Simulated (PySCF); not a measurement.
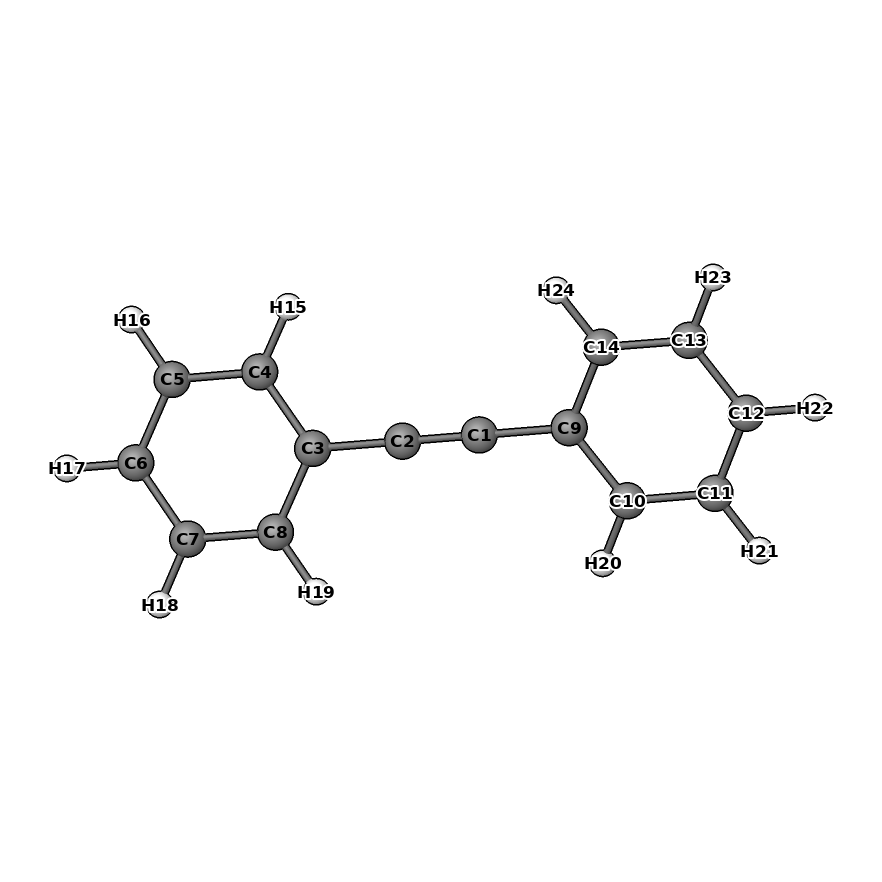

The questions are on isotropic NMR shieldings of the C atoms. The computed structure is the end point of a PBE0-D3(BJ)/def2-SVP optimisation. No frequency run is at hand to confirm it as a minimum. Properties computed with GIAO B3LYP/pcSseg-1 NMR shielding, non-relativistic, gas phase (PySCF 2.14.0).

**Which C atom is the most shielded (lowest chemical shift)?**

C1, C2 (80.7 ppm).

**Which C atom is the least shielded (highest chemical shift)?**

C4, C8, C10, C14 (40.1 to 40.2 ppm).

**How wide is the range of C shifts?**

40.6 ppm.

List the isotropic NMR shieldings of the C atoms.

```json
{"atom": "C1", "σ (ppm)": "80.7"}
{"atom": "C2", "σ (ppm)": "80.7"}
{"atom": "C3", "σ (ppm)": "49.6"}
{"atom": "C4", "σ (ppm)": "40.2"}
{"atom": "C5", "σ (ppm)": "45.2"}
{"atom": "C6", "σ (ppm)": "45.5"}
{"atom": "C7", "σ (ppm)": "45.2"}
{"atom": "C8", "σ (ppm)": "40.1"}
{"atom": "C9", "σ (ppm)": "49.6"}
{"atom": "C10", "σ (ppm)": "40.2"}
{"atom": "C11", "σ (ppm)": "45.2"}
{"atom": "C12", "σ (ppm)": "45.6"}
{"atom": "C13", "σ (ppm)": "45.2"}
{"atom": "C14", "σ (ppm)": "40.1"}
```

The B3LYP/pcSseg-1 NMR shielding run behind this (24 atoms in its input) needed 61 s of wall time on 2 threads of Intel Xeon Platinum 8259CL, with a peak memory of 2.1 GiB. The host was shared, so the time is rough.
